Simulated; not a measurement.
C₂H₃CuOS (SMILES C[S][Cu]<-[C-]#[O+])

Input

```
crystal:
  periodic: [false, false, false]
  atoms:
    - {symbol: Cu, position_ang: [0.412070, -0.966170, 1.012240]}
    - {symbol: C, position_ang: [0.431190, -0.970190, 2.782530]}
    - {symbol: O, position_ang: [0.433320, -0.950320, 3.923770]}
    - {symbol: S, position_ang: [0.370060, -0.919380, -1.135840]}
    - {symbol: C, position_ang: [-0.314660, 0.719380, -1.573770]}
    - {symbol: H, position_ang: [-1.317890, 0.816190, -1.169000]}
    - {symbol: H, position_ang: [-0.344050, 0.769590, -2.657660]}
    - {symbol: H, position_ang: [0.329960, 1.500900, -1.182270]}
basis:
  gaussian:
    orbitals: def2-SVP
accuracy: high
output: {forces: true, orbitals: {seedname: orbitals}}
hamiltonian:
  xc: hf
```

Command:

```sh
dft run molecule.yaml --threads 1 --pin off --max-ram 3480MiB --events-out events.jsonl --progress --plain --runs-dir runs
```

Geometry: GFN2-xTB.

Computed with isolated molecule in a Gaussian basis; Hartree-Fock.

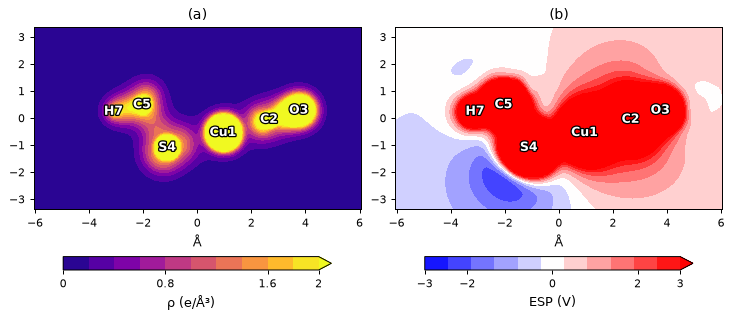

Figure 1. (a) electron density; (b) molecular electrostatic potential on the plane of atoms Cu1, S4 and C5.

### Describe what can be read from this map.

Atoms in the plane: Cu, C, O, S and H.
C–O (1.14 Å): the density is about 4 e/Å³ at the midpoint.
C–Cu (1.77 Å): the density is about 0.96 e/Å³ at the midpoint.
C–S (1.83 Å): ρ at the midpoint is about 1.2 e/Å³.
Cu–S (2.15 Å): ρ at the midpoint is about 0.68 e/Å³.
C–H (1.09 Å): ρ is about 2 e/Å³ halfway.
In this plane, outside the dense part of the molecule, the potential is most negative (−2.4 V) near S4.

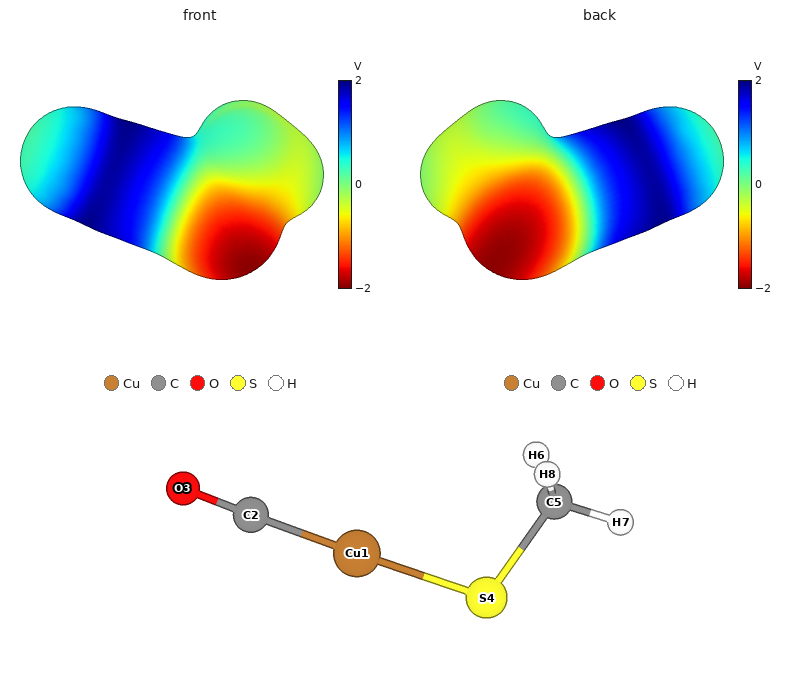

Figure 2. The molecular electrostatic potential painted on the density surface at 0.001 e/bohr³, seen from the front and from behind; red is negative and blue positive. The bare structure is drawn below in the same view.

### Where is the surface potential most negative and most positive?

The most negative region (about −1.9 V) lies over S4, the most positive (about +1.9 V) over Cu1 and C2.

### How polar is the molecule by this calculation?

Its dipole moment is 5.49 D.

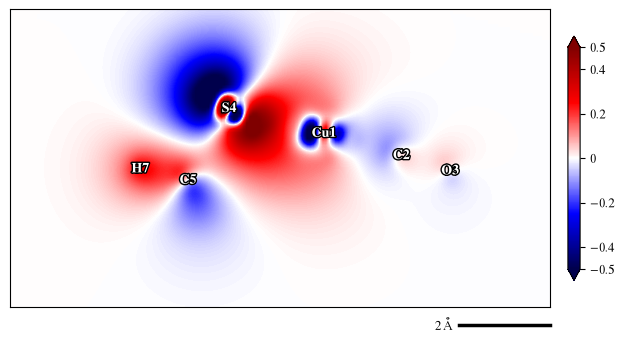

Figure 3. The HOMO−1 on the plane of atoms S4, C5 and H7 (values in Å⁻³ᐟ²; the overall sign is arbitrary).

### What is the character of this orbital?

By Hirshfeld shares it lies mainly on S4 (about 70 %) and Cu1 (about 20 %). Its energy is −8.69 eV.

Cost: the run behind this (8 atoms in its input) took 9 s on one thread of Intel Xeon at 2.7 GHz. The host was shared, so the time is rough. The program was a development build.
